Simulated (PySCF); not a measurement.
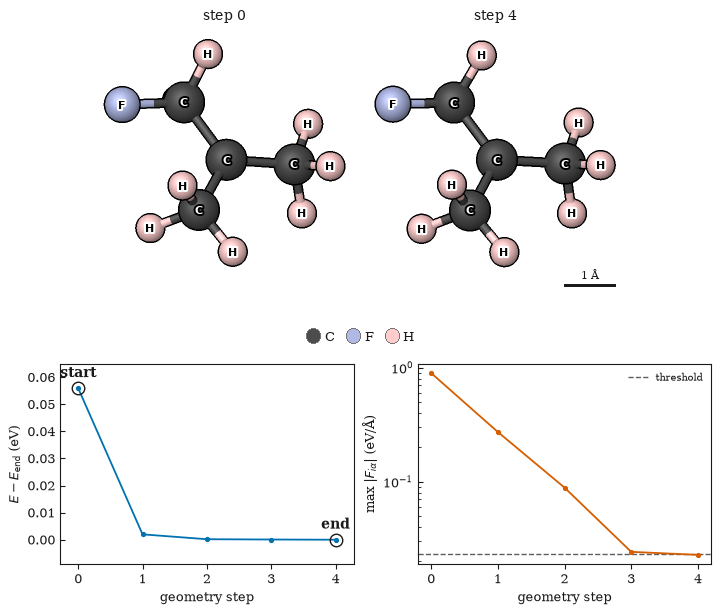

First and last geometry of a relaxation of C₄H₈F (charge +1), with the history of the run. Style: ball-and-stick. Shown at a tilt.

The start comes from GFN2-xTB.

These are results of PBE0-D3(BJ)/def2-SVP geometry optimisation, gas phase in PySCF, not measurements. 

Question: Did the run converge, and what did it change?

Answer: It converged. An H atom moves most after the best rigid fit: 0.062 Å. By element the largest moves are H 0.062 Å, C 0.028 Å, F 0.021 Å. Near-neighbour distances that change, for instance: C–F 1.353 → 1.340 Å, C–H 1.097 → 1.109 Å, C–H 1.086 → 1.095 Å, C–C 1.446 → 1.454 Å. Among the angles between lasting bonds that change: F–C–H 108.0° → 111.4°, C–C–H 110.8° → 107.4°, C–C–H 111.1° → 107.8°. After 4 geometry steps the energy has fallen by 0.056 eV. The largest force component goes from 0.9 to 0.023 eV/Å. The run took roughly 15 core-seconds on a shared host.
